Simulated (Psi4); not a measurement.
**UB3LYP/6-31G(d) (spherical functions) run of C2H5S (SMILES C[CH]S)**

Aim: the energy change on altering one bond length of C2H5S at UB3LYP/6-31G* (spherical functions), from 2 runs. 

The calculation is run with Psi4 1.11.

1 further run of the same task is left out (it didn't finish).

## Step 1: The structure to begin with

C2H5S has 8 atoms, charge 0, and is taken as a doublet. As SMILES, `C[CH]S`. The shape is that of a GFN2-xTB optimisation. This is one conformer, not always the lowest.

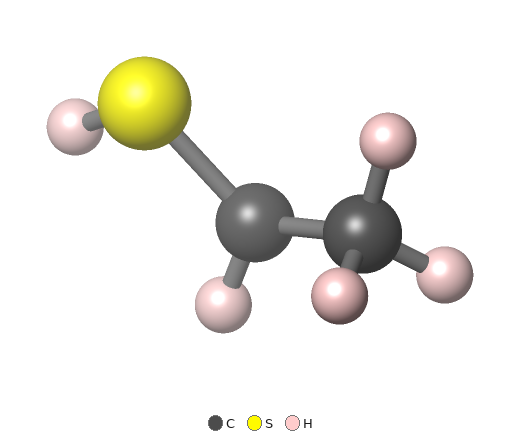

Viewed from a chosen angle; carbon dark grey, sulfur yellow, hydrogen pink.

## Step 2: Energy and forces at UB3LYP/6-31G(d) (spherical functions)

File job.py:

```python
import psi4

psi4.set_memory(1600000000)
psi4.set_num_threads(1)
psi4.set_output_file('output.dat', False)

geom = psi4.geometry("""
0 2
C
C 1 1.479629
S 2 1.730139 1 118.6899
H 1 1.09037 2 110.02913 3 -151.38306
H 1 1.097067 4 107.20575 2 122.26217
H 1 1.088114 4 109.05669 5 116.47741
H 2 1.075146 1 119.84005 6 174.88729
H 3 1.334619 2 96.6614 7 -28.06612
symmetry c1
""")

psi4.set_options({
    'basis': '6-31G*',
    'reference': 'uks',
    'puream': True,
    'e_convergence': 1e-09,
    'd_convergence': 1e-08,
    'scf_type': 'pk',
    'dft_radial_points': 99,
    'dft_spherical_points': 590,
    'maxiter': 200,
})

result, w = psi4.gradient('B3LYP', molecule=geom, return_wfn=True)
psi4.oeprop(w, 'QUADRUPOLE', 'LOWDIN_CHARGES', 'MAYER_INDICES')
print('gradient / Eh bohr^-1')
print(result.np.round(6))
print(f'energy = {w.energy():.10f} Eh')
```

Run with:

```console
$ python job.py
```

output.dat:

```text
[...]
  Running in c1 symmetry.
[...]
  Nuclear repulsion =  100.281513646303495
[...]
  Multiplicity = 2
[...]
  Nalpha       = 17
  Nbeta        = 16
[...]
    Number of basis functions: 56
[...]
   @UKS iter   1:  -477.09482224833596   -1.09021e-01   1.18234e-02 DIIS/ADIIS
[...]
   @UKS iter  13:  -477.34802409055061   -2.10321e-12   5.69553e-09 DIIS
[...]
   @S^2 Observed:                7.538167023E-01
[...]
    Orbital Energies [Eh]
    ---------------------
    Alpha Occupied:
       1A    -88.868188     2A    -10.201888     3A    -10.177065
       4A     -7.947196     5A     -5.910776     6A     -5.906810
       7A     -5.902931     8A     -0.811351     9A     -0.718784
      10A     -0.582242    11A     -0.479660    12A     -0.424751
      13A     -0.397656    14A     -0.382597    15A     -0.342976
      16A     -0.297981    17A     -0.166740
    Alpha Virtual:
      18A      0.024806    19A      0.086196    20A      0.128211
      21A      0.143925    22A      0.172508    23A      0.191679
      24A      0.228453    25A      0.329257    26A      0.360692
[...]
  @UKS Final Energy:  -477.34802409055061
   => Energetics <=
    Nuclear Repulsion Energy =            100.2815136463034946
    One-Electron Energy =                -854.3732170629708662
    Two-Electron Energy =                 307.7544457071818442
    DFT Exchange-Correlation Energy =     -31.0107663810651317
    Empirical Dispersion Energy =           0.0000000000000000
    VV10 Nonlocal Energy =                  0.0000000000000000
    Total Energy =                       -477.3480240905506093
[...]
  -Total Gradient:
     Atom            X                  Y                   Z
    ------   -----------------  -----------------  -----------------
       1        0.001409682120    -0.000042522741    -0.000102190230
       2       -0.000386780407    -0.003957353828    -0.000086667246
       3       -0.000233357351     0.012168780458     0.000616170284
       4       -0.002389303802    -0.002941236495     0.003479592920
       5        0.003251295692     0.000426843136     0.002936408861
       6       -0.003077203326     0.002799827793     0.004889118924
       7        0.001676809597    -0.007400245482    -0.003424808947
       8       -0.000252677468    -0.001054426260    -0.008309457083
[...]
 Multipole Moments:
 ------------------------------------------------------------------------------------
     Multipole            Electronic (a.u.)      Nuclear  (a.u.)        Total (a.u.)
 ------------------------------------------------------------------------------------
 L = 1.  Multiply by 2.5417464519 to convert [e a0] to [Debye]
 Dipole X            :          0.1808341           -0.2885948           -0.1077607
 Dipole Y            :         -3.1624916            3.5668711            0.4043795
 Dipole Z            :          3.3361098           -3.2414682            0.0946417
 Magnitude           :                                                    0.4290597
 L = 2.  Multiply by 1.3450342976 to convert [e a0^2] to [Debye ang]
 Quadrupole XX       :        -27.4310094            6.1239652          -21.3070442
 Quadrupole XY       :          2.0024927           -2.4176250           -0.4151323
[...]
```

On the terminal:

```text
gradient / Eh bohr^-1
[[ 1.4100e-03 -4.3000e-05 -1.0200e-04]
 [-3.8700e-04 -3.9570e-03 -8.7000e-05]
 [-2.3300e-04  1.2169e-02  6.1600e-04]
 [-2.3890e-03 -2.9410e-03  3.4800e-03]
 [ 3.2510e-03  4.2700e-04  2.9360e-03]
 [-3.0770e-03  2.8000e-03  4.8890e-03]
 [ 1.6770e-03 -7.4000e-03 -3.4250e-03]
 [-2.5300e-04 -1.0540e-03 -8.3090e-03]]
energy = -477.3480240906 Eh
```

Wall time 29 s (1 thread of Intel Xeon Platinum 8259CL at 2.50GHz (Skylake/Cascade Lake), shared host); peak memory 0.9 GiB.

## Step 3: The distorted shape

File input.json:

```json
{
 "schema_name": "qcschema_input",
 "schema_version": 1,
 "molecule": {
  "schema_name": "qcschema_molecule",
  "schema_version": 2,
  "symbols": ["C", "C", "S", "H", "H", "H", "H", "H"],
  "geometry": [-1.12749564, 3.55078972, -0.83321615, -0.11254264, 1.05810868, -0.07522811, 2.32537414, 0.95181159, 2.10073483, -3.10838216, 3.37213501, -1.37158023, -0.11881653, 4.34496602, -2.46104513, -0.97172552, 4.89102128, 0.71843797, -0.26712224, -0.52370547, -1.34089108, 2.58208398, -3.57179025, 2.38339818],
  "molecular_charge": 0,
  "molecular_multiplicity": 2,
  "fix_symmetry": "c1"
 },
 "driver": "gradient",
 "model": {
  "method": "b3lyp",
  "basis": "6-31G*"
 },
 "keywords": {
  "reference": "uks",
  "puream": true,
  "e_convergence": 1e-09,
  "d_convergence": 1e-08,
  "scf_type": "pk",
  "dft_radial_points": 99,
  "dft_spherical_points": 590,
  "maxiter": 200,
  "scf_properties": ["LOWDIN_CHARGES", "MULLIKEN_CHARGES", "MAYER_INDICES"]
 }
}
```

Run with:

```console
$ psi4 --qcschema input.json -n 1 --memory 1600MB
```

stdout:

```text
[...]
  Running in c1 symmetry.
[...]
  Nuclear repulsion =   96.832031524038101
[...]
  Multiplicity = 2
[...]
  Nalpha       = 17
  Nbeta        = 16
[...]
    Number of basis functions: 56
[...]
   @UKS iter   1:  -476.84105699142947   -1.13704e-01   1.30984e-02 ADIIS/DIIS
[...]
   @UKS iter  22:  -477.27092577208884   -8.52651e-13   1.96176e-09 DIIS
[...]
   @S^2 Observed:                7.604224513E-01
[...]
    Orbital Energies [Eh]
    ---------------------
    Alpha Occupied:
       1A    -88.868283     2A    -10.273290     3A    -10.204196
       4A     -7.941892     5A     -5.904890     6A     -5.903451
       7A     -5.897363     8A     -0.820422     9A     -0.711426
      10A     -0.589007    11A     -0.472882    12A     -0.447894
      13A     -0.422404    14A     -0.368700    15A     -0.301949
      16A     -0.285589    17A     -0.198293
    Alpha Virtual:
      18A     -0.107451    19A      0.064456    20A      0.105670
      21A      0.125223    22A      0.149117    23A      0.176610
      24A      0.211520    25A      0.333360    26A      0.371840
[...]
  @UKS Final Energy:  -477.27092577208884
   => Energetics <=
    Nuclear Repulsion Energy =             96.8320315240381007
    One-Electron Energy =                -847.1921735062235257
    Two-Electron Energy =                 303.9873569708719856
    DFT Exchange-Correlation Energy =     -30.8981407607754406
    Empirical Dispersion Energy =           0.0000000000000000
    VV10 Nonlocal Energy =                  0.0000000000000000
    Total Energy =                       -477.2709257720888445
[...]
 Multipole Moments:
 ------------------------------------------------------------------------------------
     Multipole            Electronic (a.u.)      Nuclear  (a.u.)        Total (a.u.)
 ------------------------------------------------------------------------------------
 L = 1.  Multiply by 2.5417464519 to convert [e a0] to [Debye]
 Dipole X            :          2.4950408           -3.2557612           -0.7607204
 Dipole Y            :          0.2704281            0.3801951            0.6506232
 Dipole Z            :          2.3395200           -3.2133331           -0.8738131
 Magnitude           :                                                    1.3287421
[...]
  Mulliken Charges: (a.u.)
   Center  Symbol    Alpha    Beta     Spin     Total
       1     C     3.23323  3.23778 -0.00455 -0.47101
       2     C     3.10369  3.07478  0.02891 -0.17848
       3     S     8.05478  7.97927  0.07551 -0.03405
       4     H     0.41764  0.41062  0.00703  0.17174
       5     H     0.40097  0.40101 -0.00004  0.19801
       6     H     0.40206  0.40111  0.00094  0.19683
       7     H     0.40314  0.39366  0.00948  0.20319
       8     H     0.98449  0.10176  0.88272 -0.08625
   Total alpha = 17.00000, Total beta = 16.00000, Total charge = -0.00000
[...]
  -Total Gradient:
     Atom            X                  Y                   Z
    ------   -----------------  -----------------  -----------------
       1        0.017837400488    -0.000386749583    -0.006148197411
       2       -0.077291470633    -0.016216752341    -0.029626300947
       3        0.044300249411     0.005895379950     0.029796781028
       4        0.006009184568    -0.002446405095     0.003786561148
       5       -0.002256476938     0.004159116642     0.002015599415
       6       -0.000469735089    -0.003030732877    -0.001455148144
       7        0.011012581136     0.011953327530     0.001715398799
       8        0.000864504979     0.000073141258    -0.000088748094
[...]
```

The result, in JSON:

```text
{
 "driver": "gradient",
 "model": {
  "method": "b3lyp",
  "basis": "6-31G*"
 },
 "success": true,
 "return_result": [0.017837400487595266, -0.0003867495831716395, -0.006148197411442021, -0.07729147063349162, -0.016216752341161392, -0.02962630094713821, 0.044300249411026615, 0.005895379949581135, 0.029796781028162606, 0.006009184568465997, -0.0024464050946187647, 0.003786561147581795, -0.002256476938080343, 0.004159116642237531, 0.0020155994152728507, -0.00046973508942298875, -0.0030307328771325692, -0.0014551481444398384, 0.011012581135598571, 0.011953327529841157, 0.0017153987990842223, 0.0008645049788617563, 7.314125802033045e-05, -8.874809350296915e-05],
 "properties": {
  "calcinfo_nbasis": 56,
  "calcinfo_nmo": 56,
  "calcinfo_nalpha": 17,
  "calcinfo_nbeta": 16,
  "calcinfo_natom": 8,
  "nuclear_repulsion_energy": 96.8320315240381,
  "return_energy": -477.27092577208884,
  "return_gradient": [0.017837400487595266, -0.0003867495831716395, -0.006148197411442021, -0.07729147063349162, -0.016216752341161392, -0.02962630094713821, 0.044300249411026615, 0.005895379949581135, 0.029796781028162606, 0.006009184568465997, -0.0024464050946187647, 0.003786561147581795, -0.002256476938080343, 0.004159116642237531, 0.0020155994152728507, -0.00046973508942298875, -0.0030307328771325692, -0.0014551481444398384, 0.011012581135598571, 0.011953327529841157, 0.0017153987990842223, 0.0008645049788617563, 7.314125802033045e-05, -8.874809350296915e-05],
  "scf_one_electron_energy": -847.1921735062235,
  "scf_two_electron_energy": 303.987356970872,
  "scf_xc_energy": -30.89814076077544,
  "scf_dipole_moment": [-0.7607204466339388, 0.6506232044996954, -0.8738131048314548],
  "scf_total_energy": -477.27092577208884,
  "scf_total_gradient": [0.017837400487595266, -0.0003867495831716395, -0.006148197411442021, -0.07729147063349162, -0.016216752341161392, -0.02962630094713821, 0.044300249411026615, 0.005895379949581135, 0.029796781028162606, 0.006009184568465997, -0.0024464050946187647, 0.003786561147581795, -0.002256476938080343, 0.004159116642237531, 0.0020155994152728507, -0.00046973508942298875, -0.0030307328771325692, -0.0014551481444398384, 0.011012581135598571, 0.011953327529841157, 0.0017153987990842223, 0.0008645049788617563, 7.314125802033045e-05, -8.874809350296915e-05],
  "scf_iterations": 22
 }
}
```

It took 43 s on 1 thread of Intel Xeon Platinum 8259CL at 2.50GHz (Skylake/Cascade Lake), shared host; peak memory 0.88 GiB.

## Step 4: Outcome

Level: UB3LYP/6-31G* (spherical functions).

| quantity | value |
| --- | --- |
| first shape: total energy | -477.34802 Eh |
| first shape: dipole moment | 1.09 D |
| first shape: HOMO energy (highest over α and β) | -4.54 eV |
| first shape: LUMO energy (lowest over α and β) | -0.97 eV |
| first shape: ⟨S²⟩ | 0.754 |
| first shape: largest force on an atom | 0.627 eV/Å |
| distorted shape: total energy | -477.27093 Eh |
| distorted shape: dipole moment | 3.38 D |
| distorted shape: HOMO energy (highest over α and β) | -5.40 eV |
| distorted shape: LUMO energy (lowest over α and β) | -2.92 eV |
| distorted shape: ⟨S²⟩ | 0.760 |
| distorted shape: largest force on an atom | 4.337 eV/Å |
| energy change with the S3–H8 bond stretched from 1.335 to 2.402 Å | 2.098 eV |

What this shows: With the S3–H8 bond stretched from 1.335 to 2.402 Å the energy rises by 2.10 eV (202 kJ/mol). The first shape isn't relaxed at this level, so the change isn't measured from a minimum. The largest force (first shape) is 0.63 eV/Å: the shape isn't a stationary point for this species at this level. Mulliken charges (distorted shape) run from -0.47 on C1 to +0.20 on H7; they depend strongly on the basis.
